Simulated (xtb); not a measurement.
# GFN1-xTB run of NbCl2OF (SMILES [O]=[Nb]([F])([Cl])[Cl])

Aim: the energy change on altering one bond length of NbCl2OF at GFN1-xTB, from 2 runs. 

The calculation is run with xtb 6.7.1.

3 further runs of the same task are left out: 1 that didn't finish, 2 set aside as unsound or not needed.

## (1) Starting point

The species is NbCl2OF (5 atoms), meant as a singlet with charge 0. As SMILES, `[O]=[Nb]([F])([Cl])[Cl]`. The shape is that of a PBE0-D4/def2-TZVP optimisation.

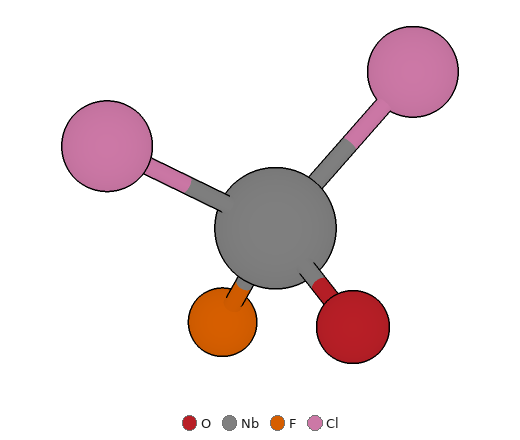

Viewed from a chosen angle; oxygen red, niobium grey, fluorine orange, chlorine pink.

## (2) Energy and forces at GFN1-xTB

mol.coord

```
$coord
      0.089573018307     -0.233381176391      3.253541468768  o
      0.132847746561     -0.133981582236      0.086549456508  nb
      2.636923834303     -2.320394708428     -1.000232037764  f
     -3.739768000634     -1.368161714229     -1.324131095525  cl
      0.974531762470      3.916646365899     -1.093962453546  cl
$end
```

The run is started by

```
xtb mol.coord --grad -c 0 --json --gfn 1 > xtb.out
```

The log of the run:

```text
* xtb version 6.7.1
   ID    Z sym.   atoms
    1    8 o      1
    2   41 nb     2
    3    9 f      3
    4   17 cl     4, 5

           -------------------------------------------------
          |                Calculation Setup                |
           -------------------------------------------------

          program call               : xtb mol.coord --grad -c 0 --json --gfn 1
          coordinate file            : mol.coord
          omp threads                :                     1

           -------------------------------------------------
          |                 G F N 1 - x T B                 |
           -------------------------------------------------

      * Hamiltonian:
        H0-scaling (s, p, d)           1.850000    2.250000    2.000000
        zeta-weighting                 0.000000
      * Dispersion:
        s8                             2.400000
        a1                             0.630000
        a2                             5.000000
        s9                             0.000000
      * Repulsion:
        kExp                           1.500000
        rExp                           1.000000
      * Coulomb:
        alpha                          2.000000
        third order                    atomic
        anisotropic                    false
      * Halogen bond correction:
        rad-scale                      1.300000
        damping                        0.440000

          ...................................................
          :                      SETUP                      :
          :.................................................:
          :  # basis functions                  38          :
          :  # atomic orbitals                  35          :
          :  # shells                           13          :
          :  # electrons                        32          :
          :  # halogen bonds                     2          :
          :  max. iterations                   250          :
          :  Hamiltonian                  GFN1-xTB          :
          :  restarted?                      false          :
          :  GBSA solvation                  false          :
          :  PC potential                    false          :
          :  electronic temp.          300.0000000     K    :
          :  accuracy                    1.0000000          :
          :  -> integral cutoff          0.2500000E+02      :
          :  -> integral neglect         0.1000000E-07      :
          :  -> SCF convergence          0.1000000E-05 Eh   :
          :  -> wf. convergence          0.2000000E-04 e    :
          :  Broyden damping             0.4000000          :
          :  net charge                          0          :
          :  unpaired electrons                  0          :
          ...................................................

 iter      E             dE          RMSdq      gap      omega  full diag
   1    -20.4301195 -0.204301E+02  0.655E+00    3.19       0.0  T
   2    -20.4235658  0.655373E-02  0.451E+00    3.21       1.0  T
   3    -20.2918467  0.131719E+00  0.530E+00    2.66       1.0  T
   4    -20.4414628 -0.149616E+00  0.242E-01    3.09       1.0  T
   5    -20.4415916 -0.128772E-03  0.696E-02    3.09       1.0  T
   6    -20.4416161 -0.245305E-04  0.263E-02    3.09       1.7  T
   7    -20.4416176 -0.150235E-05  0.107E-02    3.09       4.2  T
   8    -20.4416183 -0.685470E-06  0.132E-03    3.09      33.9  T
   9    -20.4416183 -0.308493E-08  0.107E-03    3.09      41.8  T
  10    -20.4416183 -0.555607E-08  0.236E-06    3.09   18975.4  T
  11    -20.4416183 -0.106581E-13  0.617E-07    3.09   72504.2  T

   *** convergence criteria satisfied after 11 iterations ***

         #    Occupation            Energy/Eh            Energy/eV
      -------------------------------------------------------------
         1        2.0000           -0.9446980             -25.7065
       ...           ...                  ...                  ...
        10        2.0000           -0.5115908             -13.9211
        11        2.0000           -0.5072045             -13.8017
        12        2.0000           -0.4982116             -13.5570
        13        2.0000           -0.4981371             -13.5550
        14        2.0000           -0.4906990             -13.3526
        15        2.0000           -0.4886727             -13.2975
        16        2.0000           -0.4845803             -13.1861 (HOMO)
        17                         -0.3709748             -10.0947 (LUMO)
        18                         -0.3702936             -10.0762
        19                         -0.3265586              -8.8861
        20                         -0.3173810              -8.6364
        21                         -0.2901739              -7.8960
       ...                                ...                  ...
        35                          0.3671851               9.9916
      -------------------------------------------------------------
                  HL-Gap            0.1136055 Eh            3.0914 eV
             Fermi-level           -0.4277775 Eh          -11.6404 eV

 SCC (total)                   0 d,  0 h,  0 min,  0.005 sec
 SCC setup                      ...        0 min,  0.000 sec (  1.035%)
 Dispersion                     ...        0 min,  0.000 sec (  0.415%)
 classical contributions        ...        0 min,  0.000 sec (  0.245%)
 integral evaluation            ...        0 min,  0.001 sec ( 23.873%)
 iterations                     ...        0 min,  0.002 sec ( 37.415%)
 molecular gradient             ...        0 min,  0.002 sec ( 35.256%)
 printout                       ...        0 min,  0.000 sec (  1.600%)

         :::::::::::::::::::::::::::::::::::::::::::::::::::::
         ::                     SUMMARY                     ::
         :::::::::::::::::::::::::::::::::::::::::::::::::::::
         :: total energy             -20.389918137438 Eh    ::
         :: gradient norm              0.038860522185 Eh/a0 ::
         :: HOMO-LUMO gap              3.091363239563 eV    ::
         ::.................................................::
         :: SCC energy               -20.441618333846 Eh    ::
         :: -> electrostatic           0.112977304157 Eh    ::
         :: repulsion energy           0.053843870819 Eh    ::
         :: dispersion energy         -0.002143674411 Eh    ::
         :: halogen bond corr.         0.000000000000 Eh    ::
         :: add. restraining           0.000000000000 Eh    ::
         :: total charge              -0.000000000000 e     ::
         :::::::::::::::::::::::::::::::::::::::::::::::::::::

           -------------------------------------------------
          |                Property Printout                |
           -------------------------------------------------

    * Orbital Energies and Occupations

         #    Occupation            Energy/Eh            Energy/eV
      -------------------------------------------------------------
         1        2.0000           -0.9446980             -25.7065
       ...           ...                  ...                  ...
         4        2.0000           -0.7370802             -20.0570
         5        2.0000           -0.5285309             -14.3821
         6        2.0000           -0.5252051             -14.2916
         7        2.0000           -0.5215292             -14.1915
         8        2.0000           -0.5202194             -14.1559
         9        2.0000           -0.5191454             -14.1267
        10        2.0000           -0.5115908             -13.9211
        11        2.0000           -0.5072045             -13.8017
        12        2.0000           -0.4982116             -13.5570
        13        2.0000           -0.4981371             -13.5550
        14        2.0000           -0.4906990             -13.3526
        15        2.0000           -0.4886727             -13.2975
        16        2.0000           -0.4845803             -13.1861 (HOMO)
        17                         -0.3709748             -10.0947 (LUMO)
        18                         -0.3702936             -10.0762
        19                         -0.3265586              -8.8861
        20                         -0.3173810              -8.6364
        21                         -0.2901739              -7.8960
        22                         -0.0623159              -1.6957
        23                         -0.0619338              -1.6853
        24                         -0.0618394              -1.6827
        25                         -0.0616353              -1.6772
        26                         -0.0608226              -1.6551
        27                         -0.0570746              -1.5531
       ...                                ...                  ...
        35                          0.3671851               9.9916
      -------------------------------------------------------------
                  HL-Gap            0.1136055 Eh            3.0914 eV
             Fermi-level           -0.4277775 Eh          -11.6404 eV

  Mulliken/CM5 charges         n(s)   n(p)   n(d)
     1o    -0.56720 -0.86155   1.736  4.832  0.000
     2nb    1.55930  2.16603   0.522  0.712  2.206
     3f    -0.41783 -0.55310   1.809  5.609  0.000
     4cl   -0.28714 -0.37569   1.862  5.432 -0.007
     5cl   -0.28713 -0.37569   1.862  5.432 -0.007

Wiberg/Mayer (AO) data.
largest (>0.10) Wiberg bond orders for each atom

 ---------------------------------------------------------------------------
     #   Z sym  total        # sym  WBO       # sym  WBO       # sym  WBO
 ---------------------------------------------------------------------------
     1   8 o    2.333 --     2 nb   2.187
     2  41 nb   5.406 --     1 o    2.187     5 cl   1.127     4 cl   1.127
                             3 f    0.964
     3   9 f    1.061 --     2 nb   0.964
     4  17 cl   1.230 --     2 nb   1.127
     5  17 cl   1.230 --     2 nb   1.127
 ---------------------------------------------------------------------------

Topologies differ in total number of bonds
Writing topology from bond orders to xtbtopo.mol

 dipole moment from electron density (au)
     X       Y       Z
   0.0067   0.0466  -1.2045  total (Debye):    3.064

           -------------------------------------------------
          | TOTAL ENERGY              -20.389918137438 Eh   |
          | GRADIENT NORM               0.038860522185 Eh/α |
          | HOMO-LUMO GAP               3.091363239563 eV   |
           -------------------------------------------------

------------------------------------------------------------------------
------------------------------------------------------------------------
 total:
 * wall-time:     0 d,  0 h,  0 min,  0.010 sec
 *  cpu-time:     0 d,  0 h,  0 min,  0.010 sec
 * ratio c/w:     0.998 speedup
 SCF:
 * wall-time:     0 d,  0 h,  0 min,  0.005 sec
 *  cpu-time:     0 d,  0 h,  0 min,  0.005 sec
 * ratio c/w:     0.997 speedup
```

Standard error:

```text
normal termination of xtb
```

Wall time 0.026 s (1 thread of AMD EPYC 9R45 (Zen 5), shared host).

(Part 1 of 2 ends here.)
